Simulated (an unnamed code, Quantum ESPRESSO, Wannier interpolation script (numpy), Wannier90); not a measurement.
# free-standing square Nb monolayer, spacing 3.288 A in the unnamed code and in Quantum ESPRESSO with Wannier90, part 2 of 2

Aim: run one cell of free-standing square Nb monolayer, spacing 3.288 A through two programs and see how far the Hall conductivities agree, and at what cost.

unnamed code, and Quantum ESPRESSO with Wannier90; PBE, plane waves, spinors with spin–orbit coupling; Wannier interpolation.

So far. Step 4 (Sums over the zone): On the meshes from coarse to fine the spin Hall component z:xy at 200 K reads -0.385, -0.348 and -0.345 (hbar/e) e²/h. The last step changes it by under 1 %. Step 5 (Self-consistent run, Quantum ESPRESSO): The run ends ferromagnetic, in the typed pattern.

## 8. Wannier90

Level of this step: PBE plane-wave DFT on spinors with spin-orbit coupling, PseudoDojo norm-conserving fully relativistic potentials; Wannier functions (Wannier90).

Wannier90 first disentangles the subspace, then fixes the gauge.

w.win reads:

```
num_wann = 18
num_bands = 81
exclude_bands = 1-8
dis_win_max = 20.93
dis_froz_max = 1.62
dis_num_iter = 200
dis_conv_tol = 1e-7
dis_mix_ratio = 0.8
num_iter = 200
conv_tol = 1e-6
conv_window = 4
num_print_cycles = 50
guiding_centres = true
spinors = true
spn_formatted = true
write_u_matrices = true
begin projections
f=0.000000,0.000000,0.500000:s;p;d
end projections
begin unit_cell_cart
ang
 3.28800000 0.00000000 0.00000000
 0.00000000 3.28800000 0.00000000
 0.00000000 0.00000000 14.00000000
end unit_cell_cart
begin atoms_frac
Nb 0.00000000 0.00000000 0.50000000
end atoms_frac
mp_grid = 4 4 1
begin kpoints
 0.0000000000 0.0000000000 0.0000000000
 0.0000000000 0.2500000000 0.0000000000
 0.0000000000 0.5000000000 0.0000000000
 ... (the rest of the uniform mesh)
end kpoints
```

Run with:

```console
OMP_NUM_THREADS=1 mpirun -n 2 wannier90.x w > wannier90.out
```

The log of the run:

```text
[excerpt: banners, tables of k-points and intermediate centres left out]
                                    SYSTEM
                                    ------
                              Lattice Vectors (Ang)
                    a_1     3.288000   0.000000   0.000000
                    a_2     0.000000   3.288000   0.000000
                    a_3     0.000000   0.000000  14.000000
                   Unit Cell Volume:     151.35322  (Ang^3)
                        Reciprocal-Space Vectors (Ang^-1)
                    b_1     1.910944   0.000000   0.000000
[...]
 All done: wannier90 exiting
```

Read from the output:

- gauge-invariant spread: 23.71 Å²
- diagonal spread: 0.01184 Å²
- off-diagonal spread: 6.072 Å²
- total spread: 29.79 Å²

Interpolated by postw90 (geninterp) along a path through the zone, the model misses the run's bands near the Fermi energy by 26 meV r.m.s. (143 meV at most).

## 9. Berry-phase sums

The same sums are made on Wannier90's model.

A script takes Wannier90's subspace and gauge as they are, with no iterations of its own, and reads the exact spin matrices. Pairs of states closer than 0.02 eV are damped in the spin and orbital sums (the key broadening serves the optics alone). Meshes are rounded to multiples of the Wannier mesh, and the results are averaged over the point group, which imposes its zeros and equalities. The key l_leaves_out drops the listed p shells from the orbital operator. The cell holds 14.0 Å along the normal, vacuum included. Logs give S/cm of that cell; tables and results give the sheet's conductance, and components with a current or field along the normal have no meaning. The axis is that of the majority spin, which the programs print as a positive magnetization.

berry.in reads:

```
seed = w
model = wannier90
reduce_mesh = true
fermi_energy = -1.37756
temperature = 200
threads = 2
electrons = 5
moments = -0.000 0.000 1.872
meshes = 48 48 1  108 108 1  160 160 1
outer_window = -5.15 20.93
frozen_window = -5.15 1.62
l_leaves_out = 2  # p shells of the metals
broadening = 0.2
plane = -0.5 -0.5 -0.0  1 0 0  0 1 0
plane_points = 61
node_window = 0.2
node_mesh = 14
```

Run with:

```console
python berry.py berry.in
```

The log of the run:

```text
Wannier interpolation of Berry-phase quantities

 bands 81, functions 18, k-points 16 (4 4 1), neighbours 6
 states in the outer window: 75 to 80; frozen: 9 to 14
 subspace: Omega_I = 23.7058 A^2 [...]; least singular value of the projections 1.11e-01; [...]; share on the trial orbitals 0.9674
 total spread 29.7898 A^2
   n      centre (A)                     spread (A^2)
   1    0.3826    0.4363    7.8282     1.8463
   2    0.2055    0.1556    5.9905     1.7638
   3    0.4343    0.4958    6.3062     1.8644
   4    0.3704    0.3088    7.9289     1.7509
   5   -0.4515    0.4624    7.2413     1.6740
   6   -0.4940    0.5205    6.6827     1.6893
[...]
sums are averaged over 16 operations of the point group (8 with time reversal)
 Fermi level of the model for 5 electrons at 200 K: -1.3811 eV (-3 meV from the typed one)
 model ready after 1 s

 anomalous Hall conductivity at the Fermi level (S/cm)
   mesh            T = 0: yz          zx          xy    |  T: yz          zx          xy       seconds   points summed
   48   48    1          0.0         0.0       -99.3  |         0.0         0.0      -124.1       0.7      2304
  108  108    1          0.0         0.0      -142.2  |         0.0         0.0      -179.5       0.6      1680
  160  160    1          0.0         0.0      -145.4  |         0.0         0.0      -182.0       1.2      3696
 mesh 48 48 1: spin Hall z:xy x:yz y:zx     -89.7      -0.7     -10.0; orbital     935.2    -223.1      55.9; Nernst   0.000   0.000   0.759
 mesh 108 108 1: spin Hall z:xy x:yz y:zx    -111.9      -0.7     -10.4; orbital     940.1    -223.2      59.1; Nernst   0.000   0.000   1.015
 mesh 160 160 1: spin Hall z:xy x:yz y:zx    -111.2      -0.6     -10.5; orbital     939.3    -223.5      53.4; Nernst   0.000   0.000   0.983
 largest part removed by the averaging on the shifted mesh 48 48 1 (noise of model and mesh): ahc 0, shc 6, ohc 154

 at the Fermi level, T = 200 K: states below 4.999, density of states 2.144 /eV a cell
 anomalous Nernst conductivity yz zx xy (A/(m K)):     0.000     0.000     0.983
 plasma energies xx yy zz (eV):    3.012    3.012    0.000
 spin moment of the model (muB):    0.000    0.000    2.634
 orbital moment about the atoms (muB):   0.0000   0.0000  -0.0660
 spin Hall conductivity ((hbar/e) S/cm); rows current, columns field
   x         0.0        0.0        0.0
             0.0        0.0       -0.6
             0.0       10.5        0.0
   y         0.0        0.0        0.6
             0.0        0.0        0.0
           -10.5        0.0        0.0
   z         0.0     -111.2        0.0
           111.2        0.0        0.0
             0.0        0.0        0.0
 orbital (atom-centred) Hall conductivity ((hbar/e) S/cm); rows current, columns field
   x         0.0        0.0        0.0
             0.0        0.0     -223.5
             0.0      -53.4        0.0
   y         0.0        0.0      223.5
             0.0        0.0        0.0
            53.4        0.0        0.0
   z         0.0      939.3        0.0
          -939.3        0.0        0.0
             0.0        0.0        0.0
[...]
curvature map on 61 x 61 points: largest |Omega| x y z (A^2)        0.6        1.1      104.1

 touching points of neighbouring bands within 0.2 eV: 0 found (0 s; the search isn't exhaustive)
    k (fractional)              lower band  E-EF (eV)  Chern number

 done after 4 s
```

Elapsed: 4.4 s, on 2 threads; peak memory 0.11 GiB; 7.1 s of CPU time.

The model follows the run's bands within 1.5 eV of the Fermi energy to 26 meV r.m.s. and 143 meV at worst, inside the 50 and 400 meV that were set as limits.

On the meshes from coarse to fine the Hall conductance at 200 K reads -0.448, -0.649 and -0.658 e²/h. The last step changes it by about 1 %.

On the meshes from coarse to fine the spin Hall component z:xy at 200 K reads -0.324, -0.404 and -0.402 (hbar/e) e²/h. The last step changes it by under 1 %.

## 10. Side by side

Potentials: norm-conserving in the unnamed code, norm-conserving in Quantum ESPRESSO (the same PseudoDojo files). Cutoffs 890 and 952.4 eV, self-consistent meshes 6×6×1 and 6×6×1, smearing 0.05 and 0.05 eV.

```
                                              quantity  unnamed  Quantum ESPRESSO
                          Hall conductivity, xy (e²/h)   -0.534            -0.658
                spin Hall conductivity ((hbar/e) e²/h)   -0.345            -0.402
miss along the path near the Fermi energy, r.m.s. (eV)  0.03417            0.0258
```

The runs together. Anomalous Hall conductivity against shift of the Fermi energy, zero at the neutral filling:

```
shift of the Fermi energy (eV)  unnamed (e²/h)  Quantum ESPRESSO (e²/h)
                          -1.4         0.0320                   0.0360
                          -1.2          0.220                  -0.0340
                          -1.0          0.147                    0.172
                          -0.8           0.83                    0.962
                          -0.6          0.708                    0.551
                          -0.4         -0.339                   -0.272
                          -0.2          0.491                    0.009
                           0.0         -0.534                   -0.658
                           0.2          0.224                   -0.345
                           0.4         -0.301                   -0.987
                           0.6         -0.902                   -0.439
                           0.8          -1.24                    -1.60
                           1.0          0.023                    0.245
                           1.2         -0.373                   -0.408
                           1.4         -0.281                  0.01000
```

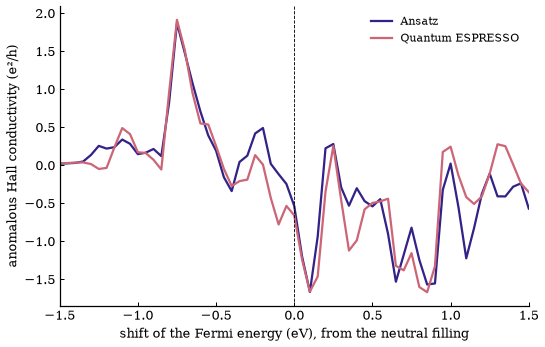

Anomalous Hall conductivity against shift of the Fermi energy.

## 11. By hand

The log gives -182.0 S/cm for a cell 14.00 Å high. A sheet's conductance is that value times the height: -182.0 S/cm × 14.00×10⁻⁸ cm = -2.547×10⁻⁵ S. One quantum is e²/h = 3.874×10⁻⁵ S, so the sheet carries -0.658 e²/h, whatever the vacuum.

## 12. Results

| Property | Result |
| --- | --- |
| Hall conductivity, xy, the unnamed code | -0.534 e²/h |
| Hall conductivity, xy, Quantum ESPRESSO | -0.658 e²/h |
| spin Hall conductivity, the unnamed code | -0.345 (hbar/e) e²/h |
| spin Hall conductivity, Quantum ESPRESSO | -0.402 (hbar/e) e²/h |

The Hall conductivities, -0.534 and -0.658, differ by 19 % of the larger, more than the last mesh step of either sum. The cause can lie in the models or in the self-consistent states themselves; these runs don't tell which. The spin Hall conductivities, -0.345 and -0.402, differ by 14 % of the larger. In doubt for the unnamed code: the Hall value (on a common mesh another Wannier model of this state gives -0.306 against -0.542 for one component). A shift of the Fermi energy by ±0.1 eV moves the largest component of the unnamed-code model between -1.67 and -0.116 e²/h, so doping, disorder or another functional can change it much. The curve is so steep there that the model's miss of 34 meV alone stands for about 0.33 e²/h. Over the scan the two curves (xy) lie furthest apart at a shift of 1.10 eV (-1.22 against -0.418), which is 42 % of the larger curve's peak. Both models are summed by one script on like meshes, so this tests the states and the Wannier functions, not the sum. The spin operators differ too: projected for the unnamed code, exact for Quantum ESPRESSO. From the self-consistent run with spin–orbit coupling to the sums, without any relaxation, topology or separate path step: 17 core-minutes on shared hosts (the first; also minimised its own functions). The self-consistent runs give net moments of 2.62 and 2.62 μB a cell. In the results only the spin Hall component with the spin along the moments is given; where spin–orbit splittings are small, it also hangs on the damping of close pairs (0.02 eV here). Only the intrinsic part is computed; wherever there are carriers, scattering adds side-jump and skew parts of either sign. The typed magnetic state was kept; it was not shown to be the lowest, and a real sample may order otherwise. The atoms were not relaxed.

[Logs and program files are shortened in this print: banners, set-up blocks, solver, clock and traceback lines can be left out without a mark of their own.]

[Logs are printed without paths, hosts, clocks, repeated set-up lines and the standing remarks that a program may print on its own settings, such as how far it seeks lower states.]

[Hosts, paths, dates, database ids (printed as entryN), source tags and the programs' standing remarks are cut or masked in the printed files.]

[Where a cell is said to come from a database of computed structures, the database is the Materials Project.]

[Lattice constants of own cells that a recipe calls measured were typed without a cited source.]

[This study's Quantum ESPRESSO runs used version 7.5.]
